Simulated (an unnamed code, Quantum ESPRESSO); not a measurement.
# Mo(110) under a row of overlayers, part 3 of 7

Which overlayers raise and which lower the work function of Mo(110), and does electronegativity predict it?

Quantum ESPRESSO 7.5; plane-wave DFT, PBE, GBRV ultrasoft pseudopotentials; geometry by the unnamed code with PAW datasets.

So far. Step 3 (SCF with pw.x, clean face): The run needed 28 iterations to bring the estimated error under 1e-07 Ry; the largest force on any atom, held or free, is 0.67 eV/Å. Step 3 (SCF with pw.x, clean face): Inside the slab this potential holds the local part of the pseudopotentials, which can be repulsive at the nuclei; only its value in the vacuum has a meaning of its own.

### 4. Projected density of states, clean face

Projections on atomic orbitals tell which layers and orbitals hold the states near the zero of energy.

Input file clean.pdos.in:

```
&projwfc
  prefix = 'clean.esm'
  outdir = './out'
  filpdos = 'clean.pdos'
  Emin = -12.636
  Emax = -0.636
  DeltaE = 0.1
  ngauss = 0
  degauss = 0.01
/
```

Started as:

```sh
$ OMP_NUM_THREADS=1 mpirun -n 4 projwfc.x -in clean.pdos.in > clean.pdos.out
```

Numbers of over 12 decimals in the logs are rounded to 6 here.

Log:

```text
[banner, memory and clock lines left out]
Program PROJWFC v.7.5 starts

          URL

     ./out/clean.esm.save/

     IMPORTANT: XC functional enforced from input :
     Exchange-correlation= PBE
                           (   1   4   3   4   0   0   0)
     Any further DFT definition will be discarded
     Please, verify this is what you really want

     Check: negative core charge=   -0.000001

     negative rho (up, down):  3.849E-03 0.000E+00

     Gaussian broadening (read from input): ngauss,degauss=   0    0.010000

     Calling projwave ....
     one sub-group per band group will be used

     linear algebra parallelized on   4 procs

  Problem Sizes
  natomwfc =           65
  nx       =           33
  nbnd     =           42
  nkstot   =           31
  npwx     =         1324
  nkb      =           90

     Atomic states used for projection
     (read from pseudopotential files):

     state #   1: atom   1 (Mo ), wfc  1 (l=0 m= 1)
     state #   2: atom   1 (Mo ), wfc  2 (l=1 m= 1)
     state #   3: atom   1 (Mo ), wfc  2 (l=1 m= 2)
     state #   4: atom   1 (Mo ), wfc  2 (l=1 m= 3)
     state #   5: atom   1 (Mo ), wfc  3 (l=2 m= 1)
     state #   6: atom   1 (Mo ), wfc  3 (l=2 m= 2)
     state #   7: atom   1 (Mo ), wfc  3 (l=2 m= 3)
     state #   8: atom   1 (Mo ), wfc  3 (l=2 m= 4)
     state #   9: atom   1 (Mo ), wfc  3 (l=2 m= 5)
     state #  10: atom   1 (Mo ), wfc  4 (l=0 m= 1)
     state #  11: atom   1 (Mo ), wfc  5 (l=1 m= 1)
     state #  12: atom   1 (Mo ), wfc  5 (l=1 m= 2)
     state #  13: atom   1 (Mo ), wfc  5 (l=1 m= 3)
     state #  14: atom   2 (Mo ), wfc  1 (l=0 m= 1)
     state #  15: atom   2 (Mo ), wfc  2 (l=1 m= 1)
     state #  16: atom   2 (Mo ), wfc  2 (l=1 m= 2)
     state #  17: atom   2 (Mo ), wfc  2 (l=1 m= 3)
     state #  18: atom   2 (Mo ), wfc  3 (l=2 m= 1)
     state #  19: atom   2 (Mo ), wfc  3 (l=2 m= 2)
     state #  20: atom   2 (Mo ), wfc  3 (l=2 m= 3)
     state #  21: atom   2 (Mo ), wfc  3 (l=2 m= 4)
     state #  22: atom   2 (Mo ), wfc  3 (l=2 m= 5)
     state #  23: atom   2 (Mo ), wfc  4 (l=0 m= 1)
     state #  24: atom   2 (Mo ), wfc  5 (l=1 m= 1)
     state #  25: atom   2 (Mo ), wfc  5 (l=1 m= 2)
     state #  26: atom   2 (Mo ), wfc  5 (l=1 m= 3)
     state #  27: atom   3 (Mo ), wfc  1 (l=0 m= 1)
     state #  28: atom   3 (Mo ), wfc  2 (l=1 m= 1)
     state #  29: atom   3 (Mo ), wfc  2 (l=1 m= 2)
     state #  30: atom   3 (Mo ), wfc  2 (l=1 m= 3)
     state #  31: atom   3 (Mo ), wfc  3 (l=2 m= 1)
     state #  32: atom   3 (Mo ), wfc  3 (l=2 m= 2)
     state #  33: atom   3 (Mo ), wfc  3 (l=2 m= 3)
     state #  34: atom   3 (Mo ), wfc  3 (l=2 m= 4)
     state #  35: atom   3 (Mo ), wfc  3 (l=2 m= 5)
     state #  36: atom   3 (Mo ), wfc  4 (l=0 m= 1)
     state #  37: atom   3 (Mo ), wfc  5 (l=1 m= 1)
     state #  38: atom   3 (Mo ), wfc  5 (l=1 m= 2)
     state #  39: atom   3 (Mo ), wfc  5 (l=1 m= 3)
     state #  40: atom   4 (Mo ), wfc  1 (l=0 m= 1)
     state #  41: atom   4 (Mo ), wfc  2 (l=1 m= 1)
     state #  42: atom   4 (Mo ), wfc  2 (l=1 m= 2)
     state #  43: atom   4 (Mo ), wfc  2 (l=1 m= 3)
     state #  44: atom   4 (Mo ), wfc  3 (l=2 m= 1)
     state #  45: atom   4 (Mo ), wfc  3 (l=2 m= 2)
     state #  46: atom   4 (Mo ), wfc  3 (l=2 m= 3)
     state #  47: atom   4 (Mo ), wfc  3 (l=2 m= 4)
     state #  48: atom   4 (Mo ), wfc  3 (l=2 m= 5)
     state #  49: atom   4 (Mo ), wfc  4 (l=0 m= 1)
     state #  50: atom   4 (Mo ), wfc  5 (l=1 m= 1)
     state #  51: atom   4 (Mo ), wfc  5 (l=1 m= 2)
     state #  52: atom   4 (Mo ), wfc  5 (l=1 m= 3)
     state #  53: atom   5 (Mo ), wfc  1 (l=0 m= 1)
     state #  54: atom   5 (Mo ), wfc  2 (l=1 m= 1)
     state #  55: atom   5 (Mo ), wfc  2 (l=1 m= 2)
     state #  56: atom   5 (Mo ), wfc  2 (l=1 m= 3)
     state #  57: atom   5 (Mo ), wfc  3 (l=2 m= 1)
     state #  58: atom   5 (Mo ), wfc  3 (l=2 m= 2)
     state #  59: atom   5 (Mo ), wfc  3 (l=2 m= 3)
     state #  60: atom   5 (Mo ), wfc  3 (l=2 m= 4)
     state #  61: atom   5 (Mo ), wfc  3 (l=2 m= 5)
     state #  62: atom   5 (Mo ), wfc  4 (l=0 m= 1)
     state #  63: atom   5 (Mo ), wfc  5 (l=1 m= 1)
     state #  64: atom   5 (Mo ), wfc  5 (l=1 m= 2)
     state #  65: atom   5 (Mo ), wfc  5 (l=1 m= 3)

[... projections of each state ...]
Lowdin Charges:

     Atom #   1: total charge =  13.9741, s =  2.3054,
     Atom #   1: total charge =  13.9741, p =  6.7961, pz=  2.2102, px=  2.2864, py=  2.2995,
     Atom #   1: total charge =  13.9741, d =  4.8727, dz2=  0.9210, dxz=  0.8565, dyz=  1.0611, dx2-y2=  0.8908, dxy=  1.1433,
     Atom #   2: total charge =  13.9913, s =  2.2328,
     Atom #   2: total charge =  13.9913, p =  6.9346, pz=  2.3176, px=  2.3008, py=  2.3161,
     Atom #   2: total charge =  13.9913, d =  4.8239, dz2=  1.0215, dxz=  0.7963, dyz=  1.0771, dx2-y2=  0.8542, dxy=  1.0749,
     Atom #   3: total charge =  13.9930, s =  2.2294,
     Atom #   3: total charge =  13.9930, p =  6.9169, pz=  2.3055, px=  2.3049, py=  2.3065,
     Atom #   3: total charge =  13.9930, d =  4.8466, dz2=  1.0241, dxz=  0.7916, dyz=  1.0993, dx2-y2=  0.8696, dxy=  1.0621,
     Atom #   4: total charge =  13.9922, s =  2.2306,
     Atom #   4: total charge =  13.9922, p =  6.9280, pz=  2.3145, px=  2.3004, py=  2.3132,
     Atom #   4: total charge =  13.9922, d =  4.8335, dz2=  1.0150, dxz=  0.8060, dyz=  1.0879, dx2-y2=  0.8574, dxy=  1.0672,
     Atom #   5: total charge =  13.9742, s =  2.3005,
     Atom #   5: total charge =  13.9742, p =  6.7853, pz=  2.2034, px=  2.2875, py=  2.2945,
     Atom #   5: total charge =  13.9742, d =  4.8883, dz2=  0.9201, dxz=  0.8610, dyz=  1.0826, dx2-y2=  0.8892, dxy=  1.1354,
     Spilling Parameter:   0.0011

Note: The following floating-point exceptions are signalling: IEEE_DIVIDE_BY_ZERO IEEE_UNDERFLOW_FLAG
Note: The following floating-point exceptions are signalling: IEEE_DIVIDE_BY_ZERO IEEE_UNDERFLOW_FLAG
Note: The following floating-point exceptions are signalling: IEEE_DIVIDE_BY_ZERO IEEE_UNDERFLOW_FLAG
Note: The following floating-point exceptions are signalling: IEEE_DIVIDE_BY_ZERO IEEE_UNDERFLOW_FLAG
```

Read from the output:

- spilling of the projection: 0.0011

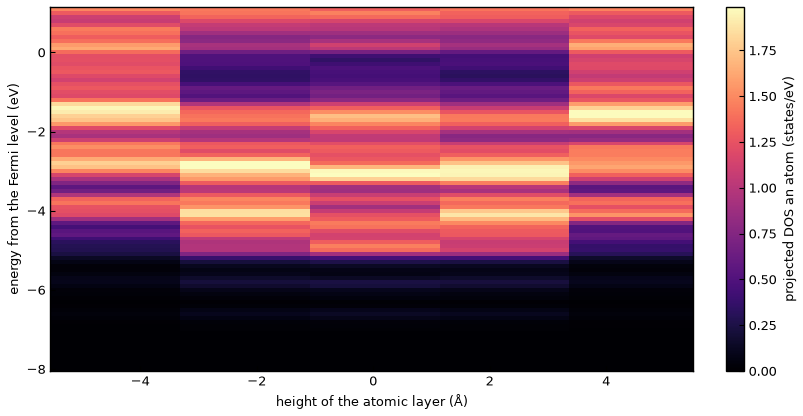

Projected DOS an atom over height of the atomic layer and energy from the Fermi level. Columns are the atomic layers from the bottom up.

The atomic orbitals miss 0.1 % of the occupied states; for empty states the projections can miss much more.

### 5. Relaxation with the unnamed code, Cu overlayer

Level of this step: plane-wave DFT, PBE, unnamed-code PAW (unnamed code).

System of this step: Mo(110), 5 layers, one monolayer of Cu on longbridge sites. The cell holds 6 atoms: 5 Mo and 1 Cu. Cell: a = 2.728 Å, b = 2.728 Å, c = 27.910 Å, α = 90.0°, β = 90.0°, γ = 70.5°. It derives from Mo. Vacuum lies along c.

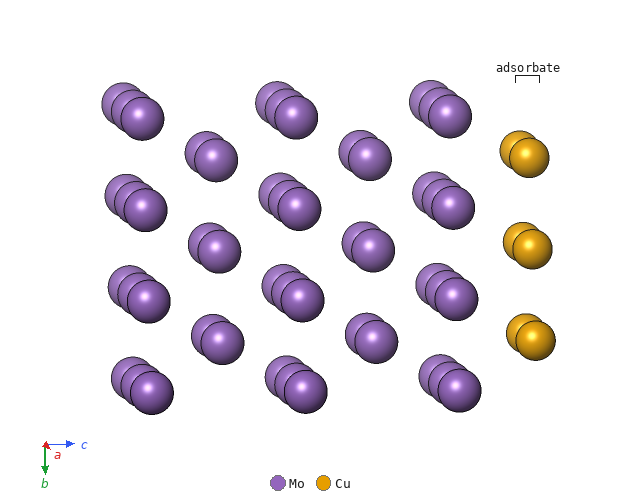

The cell of this step (molybdenum purple, copper orange). 2×3×1 cells are drawn. Some periodic images of atoms are drawn too.

Input file input.yaml:

```yaml
crystal:
  lattice:
    - [2.2273863607, -1.575, 0.0]
    - [2.2273863607, 1.575, 0.0]
    - [0.0, 0.0, 27.909545443]
  atoms:
    - { symbol: Mo, position: [0.0, 0.0, 0.2973892935] }
    - { symbol: Mo, position: [0.5, 0.5, 0.3771966255] }
    - { symbol: Mo, position: [0.0, 0.0, 0.4570039576] }
    - { symbol: Mo, position: [0.5, 0.5, 0.5368112896] }
    - { symbol: Mo, position: [0.0, 0.0, 0.6166186217] }
    - { symbol: Cu, position: [0.5, 0.5, 0.7021539669] }
kpoints:
  mp_grid: { grid: [10, 10, 1] }
hamiltonian:
  xc: pbe
scf:
  occupations: { method: fermi_dirac, width: 0.1 }
  convergence: { dr2_threshold: 1.0e-08 }
efield:
  axis: 3
  dipole_correction: true
  ramp_position: 0.97
  ramp_width: 0.04
relax:
  f_tol: 0.01
  constraints: [{ sites: [0, 1, 2] }]
output:
  write_potential: true
  write_density: true
  volumetric_format: npy
```

Started as:

```sh
$ dft run input.yaml --threads 4 --pin off --max-ram 8192MiB --backend cpu --events-out ev --progress --plain --runs-dir out
```

Log:

```text
[...]
Crystal: 6 atoms, lattice volume = 195.821 Å³
Basis set: ecut = 420 eV, 3911 PW (Γ), exchange–correlation on 40×40×384 points (8 copies of the dense FFT grid, shifted against one another)
Bands: 54, of which v1, the nominal top of the filled ones, is band 45 counted from 1 (44 counted from 0)
Symmetry: 4 space group operations
[...]
F+E_penalty+E_count = -31403.09140123 eV   max|allowed force component| = 3.809e-3 eV/Å
  atoms:
    - { symbol: Mo, position: [0.0, 0.0, 0.297389] }
    - { symbol: Mo, position: [0.5, 0.5, 0.377197] }
    - { symbol: Mo, position: [0.0, 0.0, 0.457004] }
    - { symbol: Mo, position: [0.5, 0.5, 0.537545] }
    - { symbol: Mo, position: [-2.3574216441718673e-19, -2.3574216441718673e-19, 0.616393] }
    - { symbol: Cu, position: [0.5, 0.5, 0.690201] }
[key lines of the parts left out:]
SCF converged after 9 iterations
Free energy (F): -31403.091401 eV
Fermi energy:    7.059062 eV
Dipole field:    D = 0.012065 V/Å  (p = 0.013057 e·Å, saw-weighted, corrected)
Work function:   Φ+ = 4.3435 eV   Φ− = 4.6803 eV
```

Elapsed: 31 s, on 4 threads; peak memory 0.67 GiB; 2.1 min of CPU time.

Relaxation path:

```csv
step,energy less that of the first step (eV),largest force component (eV/Å)
1,0.0000,0.9613
2,-0.1727,0.2243
3,-0.1899,0.1228
4,-0.1937,0.0038
```

Forces are held to the 4 operations that the run works with; a distortion that breaks them can't arise in this run.

The atoms that moved most (Å):

```csv
atom,dx,dy,dz,length
Cu6,0.000,0.000,-0.334,0.334
Mo4,0.000,0.000,0.020,0.020
Mo5,0.000,0.000,-0.006,0.006
```

The relaxation lowers the energy by 32 meV an atom. Held were the atoms numbered 1, 2 and 3; the forces quoted are those on the free ones.

Read from the output:

```
free energy                     : -31403.0914 eV
energy at zero smearing         : -31403.0073 eV
smearing term TS                : 0.1681 eV
Fermi energy                    : 7.059 eV
work function of the upper face : 4.344 eV
work function of the lower face : 4.680 eV
dipole along the normal         : 0.01306 e·Å
```

### 6. Ground state, Cu overlayer

Level of this step: plane-wave DFT, PBE, GBRV ultrasoft pseudopotentials (Quantum ESPRESSO 7.5).

Input file Cu.esm.in:

```
&control
  prefix = 'Cu.esm'
  outdir = './out'
  pseudo_dir = './pseudo'
  calculation = 'scf'
  tprnfor = .true.
/
&system
  ibrav = 0
  nat = 6
  ntyp = 2
  ecutwfc = 40
  ecutrho = 200
  occupations = 'smearing'
  smearing = 'mv'
  degauss = 0.02
  assume_isolated = 'esm'
  esm_bc = 'bc1'
/
&electrons
  conv_thr = 1e-07
  mixing_beta = 0.4
  electron_maxstep = 120
  mixing_mode = 'local-TF'
/
ATOMIC_SPECIES
  Mo  95.9500  mo_pbe_v1.uspp.F.UPF
  Cu  63.5460  cu_pbe_v1.2.uspp.F.UPF
CELL_PARAMETERS angstrom
  2.22738636070000 -1.57500000000000 0.00000000000000
  2.22738636070000 1.57500000000000 0.00000000000000
  0.00000000000000 0.00000000000000 27.90954544300000
ATOMIC_POSITIONS crystal
  Mo  0.000000000000 0.000000000000 -0.196406079462
  Mo  0.500000000000 0.500000000000 -0.116598747462
  Mo  0.000000000000 0.000000000000 -0.036791415362
  Mo  0.500000000000 0.500000000000 0.043750084291
  Mo  -0.000000000000 -0.000000000000 0.122597300705
  Cu  0.500000000000 0.500000000000 0.196406079462
K_POINTS automatic
  10 10 1 0 0 0
```

Started as:

```sh
$ OMP_NUM_THREADS=1 mpirun -n 4 pw.x -nk 4 -in Cu.esm.in > Cu.esm.out
```

Log:

```text
[banner, memory and clock lines left out]
Program PWSCF v.7.5 starts

          URL

     Message from routine setup:
     using ibrav=0 with symmetry is DISCOURAGED, use correct ibrav instead

     G-vector sticks info

     bravais-lattice index     =            0
     lattice parameter (alat)  =       5.1551  a.u.
     unit-cell volume          =    1321.4644 (a.u.)^3
     number of atoms/cell      =            6
     number of atomic types    =            2
     number of electrons       =        89.00
     number of Kohn-Sham states=           54
     kinetic-energy cutoff     =      40.0000  Ry
     charge density cutoff     =     200.0000  Ry
     scf convergence threshold =      1.0E-07
     mixing beta               =       0.4000
     number of iterations used =            8  local-TF  mixing
     Exchange-correlation= SLA  PW   PBE  PBE
                           (   1   4   3   4   0   0   0)

     Effective Screening Medium Method
     Boundary Conditions: Vacuum-Slab-Vacuum
     total charge in unit cell        =   0.0000
     grid points for fit at edges     =        4

     celldm(1)=   5.155135  celldm(2)=   0.000000  celldm(3)=   0.000000
     celldm(4)=   0.000000  celldm(5)=   0.000000  celldm(6)=   0.000000

     crystal axes: (cart. coord. in units of alat)
               a(1) = (   0.816497  -0.577350   0.000000 )
               a(2) = (   0.816497   0.577350   0.000000 )
               a(3) = (   0.000000   0.000000  10.230847 )

     reciprocal axes: (cart. coord. in units 2 pi/alat)
               b(1) = (  0.612372 -0.866025  0.000000 )
               b(2) = (  0.612372  0.866025 -0.000000 )
               b(3) = ( -0.000000  0.000000  0.097744 )

     PseudoPot. # 1 for Mo read from file:
     ./pseudo/mo_pbe_v1.uspp.F.UPF
     Pseudo is Ultrasoft + core correction, Zval = 14.0
     Generated by new atomic code, or converted to UPF format
     Using radial grid of  889 points,  6 beta functions with:
                l(1) =   0
                l(2) =   0
                l(3) =   1
                l(4) =   1
                l(5) =   2
                l(6) =   2
     Q(r) pseudized with  6 coefficients,  rinner =    1.000   1.000   1.000
                                                       1.000   1.000

     PseudoPot. # 2 for Cu read from file:
     ./pseudo/cu_pbe_v1.2.uspp.F.UPF
     Pseudo is Ultrasoft + core correction, Zval = 19.0
     Generated by new atomic code, or converted to UPF format
     Using radial grid of  867 points,  6 beta functions with:
                l(1) =   0
                l(2) =   0
                l(3) =   1
                l(4) =   1
                l(5) =   2
                l(6) =   2
     Q(r) pseudized with  8 coefficients,  rinner =    1.150   1.150   1.150
                                                       1.150   1.150

[...]
ethr =  1.00E-02,  avg # of iterations = 38.8

     negative rho (up, down):  2.034E+00 0.000E+00

     total energy              =   -1707.84500613 Ry
     estimated scf accuracy    <    7102.55133653 Ry

     iteration #  5     ecut=    40.00 Ry     beta= 0.40
     Davidson diagonalization with overlap
     c_bands:  4 eigenvalues not converged
     c_bands:  4 eigenvalues not converged
     c_bands:  2 eigenvalues not converged
     c_bands:  3 eigenvalues not converged
     c_bands:  2 eigenvalues not converged
     ethr =  1.00E-02,  avg # of iterations = 42.5

     negative rho (up, down):  3.400E+00 0.000E+00

     total energy              =   -1293.00403595 Ry
     estimated scf accuracy    <   18779.69543377 Ry

     iteration #  6     ecut=    40.00 Ry     beta= 0.40
     Davidson diagonalization with overlap
     c_bands:  2 eigenvalues not converged
     c_bands:  3 eigenvalues not converged
     c_bands:  2 eigenvalues not converged
     c_bands:  4 eigenvalues not converged
     ethr =  1.00E-02,  avg # of iterations = 27.1

     negative rho (up, down):  6.093E+00 0.000E+00

     total energy              =   -1256.11576981 Ry
     estimated scf accuracy    <   11102.25902957 Ry

     iteration #  7     ecut=    40.00 Ry     beta= 0.40
     Davidson diagonalization with overlap
     c_bands:  2 eigenvalues not converged
     ethr =  1.00E-02,  avg # of iterations = 53.6

     negative rho (up, down):  4.687E+00 0.000E+00

     total energy              =   -2924.03420602 Ry
     estimated scf accuracy    <   30990.26691661 Ry

     iteration #  8     ecut=    40.00 Ry     beta= 0.40
     Davidson diagonalization with overlap
     c_bands:  1 eigenvalues not converged
     c_bands:  2 eigenvalues not converged
     ethr =  1.00E-02,  avg # of iterations = 14.5

     negative rho (up, down):  4.251E+00 0.000E+00

     total energy              =   -3355.24862382 Ry
     estimated scf accuracy    <   32369.23163599 Ry

     iteration #  9     ecut=    40.00 Ry     beta= 0.40
     Davidson diagonalization with overlap
     c_bands:  5 eigenvalues not converged
     ethr =  1.00E-02,  avg # of iterations =  3.0

     negative rho (up, down):  4.470E+00 0.000E+00

     total energy              =   -3827.90473955 Ry
     estimated scf accuracy    <   32276.14005168 Ry

     iteration # 10     ecut=    40.00 Ry     beta= 0.40
     Davidson diagonalization with overlap
     ethr =  1.00E-02,  avg # of iterations =  1.6

     negative rho (up, down):  7.867E+00 0.000E+00

     total energy              =   -5792.53536780 Ry
     estimated scf accuracy    <   32139.29484314 Ry

     iteration # 11     ecut=    40.00 Ry     beta= 0.40
     Davidson diagonalization with overlap
     ethr =  1.00E-02,  avg # of iterations =  3.0

     negative rho (up, down):  7.542E+00 0.000E+00

     total energy              =   -5680.91535310 Ry
     estimated scf accuracy    <   30795.28595988 Ry

     iteration # 12     ecut=    40.00 Ry     beta= 0.40
     Davidson diagonalization with overlap
     ethr =  1.00E-02,  avg # of iterations =  1.1

     negative rho (up, down):  7.591E+01 0.000E+00

     total energy              =  -54679.84557611 Ry
     estimated scf accuracy    <   30636.46402466 Ry

     iteration # 13     ecut=    40.00 Ry     beta= 0.40
     Davidson diagonalization with overlap
[MPI's abort notice left out]

"abort". This may have caused other processes in the application to be
terminated by signals sent by prterun (as reported here).
```

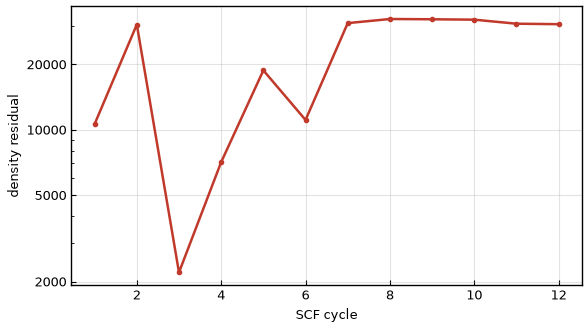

Residual by cycle in this run.

The run ended with an error.

After 12 cycles the residual stands at 30636.

The message is a late symptom: the SCF loop had diverged, with an estimated accuracy of 3.06e+04 Ry in its last cycle.

### 7. Geometry from the unnamed code, Au overlayer

Level of this step: plane-wave DFT, PBE, unnamed-code PAW (unnamed code).

System of this step: Mo(110), 5 layers, one monolayer of Au on longbridge sites. The cell holds 6 atoms: 5 Mo and 1 Au. Cell: a = 2.728 Å, b = 2.728 Å, c = 27.910 Å, α = 90.0°, β = 90.0°, γ = 70.5°. It derives from Mo. Vacuum lies along c.

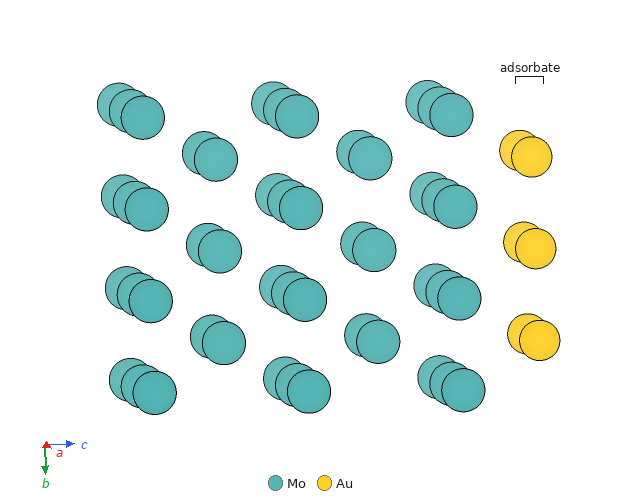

The cell of this step (molybdenum teal, gold yellow). 2×3×1 cells are drawn. Some periodic images of atoms are drawn too.

input.yaml is the input of step 5 with these lines changed:

```diff
@@ -11,3 +11,3 @@
     - { symbol: Mo, position: [0.0, 0.0, 0.6166186217] }
-    - { symbol: Cu, position: [0.5, 0.5, 0.7021539669] }
+    - { symbol: Au, position: [0.5, 0.5, 0.7038658614] }
 kpoints:
```

Started as:

```sh
$ dft run input.yaml --threads 4 --pin off --max-ram 8192MiB --backend cpu --events-out ev --progress --plain --runs-dir out
```

Log:

```text
[...]
Crystal: 6 atoms, lattice volume = 195.821 Å³
Basis set: ecut = 420 eV, 3911 PW (Γ), exchange–correlation on 40×40×384 points (8 copies of the dense FFT grid, shifted against one another)
Bands: 54, of which v1, the nominal top of the filled ones, is band 45 counted from 1 (44 counted from 0)
Symmetry: 4 space group operations
[...]
F+E_penalty+E_count = -37927.58689264 eV   max|allowed force component| = 7.009e-3 eV/Å
  atoms:
    - { symbol: Mo, position: [0.0, 0.0, 0.297389] }
    - { symbol: Mo, position: [0.5, 0.5, 0.377197] }
    - { symbol: Mo, position: [0.0, 0.0, 0.457004] }
    - { symbol: Mo, position: [0.5, 0.5, 0.537661] }
[...]
- { symbol: Au, position: [0.5, 0.5, 0.701771] }
[key lines of the parts left out:]
SCF converged after 7 iterations
Free energy (F): -37927.586893 eV
Fermi energy:    7.827515 eV
Dipole field:    D = -0.008755 V/Å  (p = -0.009474 e·Å, saw-weighted, corrected)
Work function:   Φ+ = 4.9086 eV   Φ− = 4.6643 eV
```

The job ended after 27 s (4 threads; peak memory 0.67 GiB).

Step by step:

```csv
step,energy less that of the first step (eV),largest force component (eV/Å)
1,0.0000,0.4808
2,0.0230,0.6845
3,-0.0128,0.0505
4,-0.0130,0.0070
```

Relaxation step 2 was tried and not accepted.

Forces are held to the 4 operations that the run works with; a distortion that breaks them can't arise in this run.

The atoms that moved most (Å):

```csv
atom,dx,dy,dz,length
Au6,0.000,0.000,-0.058,0.058
Mo5,0.000,0.000,-0.029,0.029
Mo4,0.000,0.000,0.024,0.024
```

Final coordinates:

```cif
data_structure
_symmetry_space_group_name_H-M 'P 1'
_symmetry_Int_Tables_number 1
_cell_length_a 2.7280
_cell_length_b 2.7280
_cell_length_c 27.9095
_cell_angle_alpha 90.000
_cell_angle_beta 90.000
_cell_angle_gamma 70.529
_cell_volume 195.82
loop_
_atom_site_label
_atom_site_type_symbol
_atom_site_fract_x
_atom_site_fract_y
_atom_site_fract_z
_atom_site_occupancy
Mo1 Mo 0.00000 0.00000 0.29739 1
Mo2 Mo 0.50000 0.50000 0.37720 1
Mo3 Mo 0.00000 0.00000 0.45700 1
Mo4 Mo 0.50000 0.50000 0.53766 1
Mo5 Mo 0.00000 0.00000 0.61558 1
Au6 Au 0.50000 0.50000 0.70177 1
```

The relaxation lowers the energy by 2 meV an atom. Held were the atoms numbered 1, 2 and 3; the forces quoted are those on the free ones.

This step gave:

```
free energy                     : -37927.5869 eV
energy at zero smearing         : -37927.5067 eV
smearing term TS                : 0.1603 eV
Fermi energy                    : 7.828 eV
work function of the upper face : 4.909 eV
work function of the lower face : 4.664 eV
dipole along the normal         : -0.009474 e·Å
```

(Part 3 of 7 ends here.)

[Logs are printed without paths, hosts, clocks, repeated set-up lines and the standing remarks that a program may print on its own settings, such as how far it seeks lower states.]

[Hosts, paths, dates, database ids (printed as entryN), source tags and the programs' standing remarks are cut or masked in the printed files.]

[Maps of the electrostatic potential energy from the unnamed code leave out the sawtooth potential of an applied field or a dipole correction, so their vacuum need not be flat; planar profiles and work functions include it.]
